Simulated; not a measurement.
This input was run:

```
crystal:
  lattice:
    - [4.6681257479, 0.0, 0.0]
    - [-2.334062874, 4.0427154858, 0.0]
    - [0.0, 0.0, 23.5758946032]
  atoms:
    - { symbol: Cm, position: [0.3333333333, 0.6666666667, 0.3233342979], spin: 7.74 }
    - { symbol: Se, position: [0.6666666667, 0.3333333333, 0.3565522706] }
    - { symbol: Cm, position: [0.6666666667, 0.3333333333, 0.4776358388], spin: 7.69 }
    - { symbol: Se, position: [0.0, 0.0, 0.5202566967] }
    - { symbol: Cm, position: [0.0, 0.0, 0.6415395736], spin: 7.6 }
    - { symbol: Se, position: [0.3333333333, 0.6666666667, 0.6806813224] }
basis:
  ecutwfc: 420
kpoints:
  mp_grid: { grid: [6, 6, 1] }
  band_path:
    path:
      - [0.5, 0, 0]
      - [0, 0, 0]
      - [0.3333333333333, 0.3333333333333, 0]
      - [0.5, 0, 0]
    npoints: 12
hamiltonian:
  xc: pbe
  hubbard: { sites: [{ species: Cm, l: f, u_eff: 4.0 }] }
scf:
  occupations: { method: gaussian, width: 0.1 }
  lower_state_search: "off"
  n_extra_bands: 33
output:
  forces: true
  eigenvalues: true
  hubbard: { sites: [{ species: Cm, l: f }] }
  populations: true
  fatbands: true
  write_density: true
  write_potential: true
  elf: true
  volumetric_format: npy
magnetization:
  spin_polarized: true
efield:
  axis: 3
  dipole_correction: true
  ramp_width: 0.04
checkpoint:
  read: start.run
  write: ck
  compress: false
  write_wavefunctions: false
  write_every: 100000
```

Launched with:
```bash
dft run input.yaml --threads 4 --pin off --max-ram 10240MiB --backend cpu --events-out ev --progress --plain --runs-dir out
```

What does the potential across the slab give for the work function?

The work function is 3.58 eV at the right face and 3.28 eV at the left. The vacuum levels differ by 0.31 eV, so the slab carries a dipole along its normal. The outermost atoms are 8.4 Å apart, which leaves 15.2 Å of vacuum in a cell 23.6 Å high.

The run may have settled in a state above the lowest, so this need not be the ground state. Spin-orbit coupling is left out, which matters for Cm.

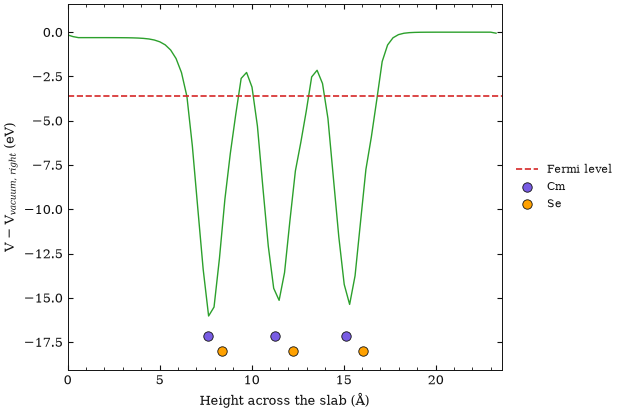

Plane-averaged electrostatic potential energy of an electron across the slab; circles at the bottom mark the heights of the atoms.

Timing: the run behind this (6 atoms in its input, 3 SCF iterations) took 2 min on 4 threads of Arm Neoverse V1, with a peak memory of 2.6 GiB. The host was shared, and the program was a development build.
